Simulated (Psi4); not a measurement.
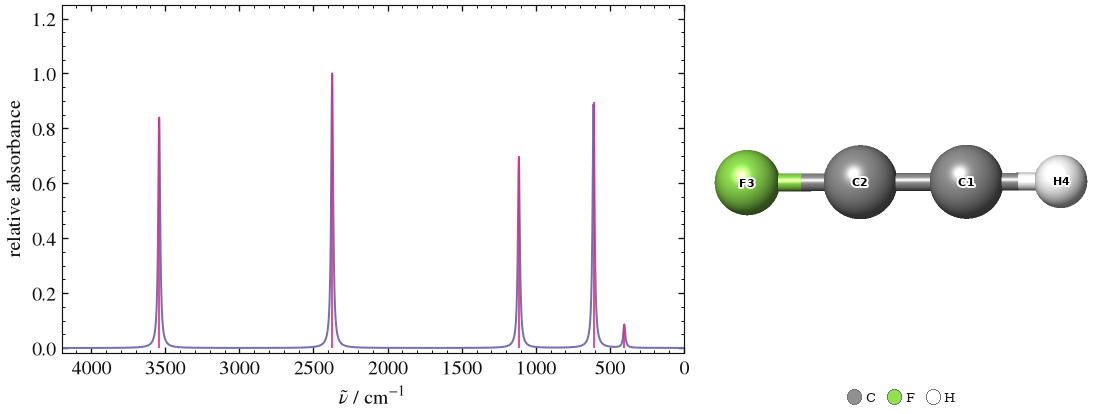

Infrared spectrum of C₂HF, SMILES C#CF. Unscaled harmonic wavenumbers and double-harmonic intensities, PBE0/6-31G(d) (dispersion D3(BJ)) with Psi4 1.11, at a geometry relaxed at this level, isolated molecule. Modes within 2 cm⁻¹ of each other count as one line, with their intensities summed. Lorentzian lines of 16 cm⁻¹ full width. Close modes add up in the curve.

Question: Which lines are the most intense?

Answer: 2373.9 cm⁻¹ (106.1 km/mol), 610.4 cm⁻¹ (94.9 km/mol) and 3540.9 cm⁻¹ (89.0 km/mol).

Question: List the modes.

Answer:
```
      cm⁻¹  km/mol
403.2 (×2)     9.0
610.4 (×2)    94.9
    1114.3    74.1
    2373.9   106.1
    3540.9    89.0
```

Note: double-zeta basis.

The Psi4 run behind this (4 atoms in its input) needed 31 s of wall time on one thread of Intel Xeon 6975P-C (Granite Rapids). Command: `psi4 input.dat output.dat -n 1`. The host was shared with other jobs.
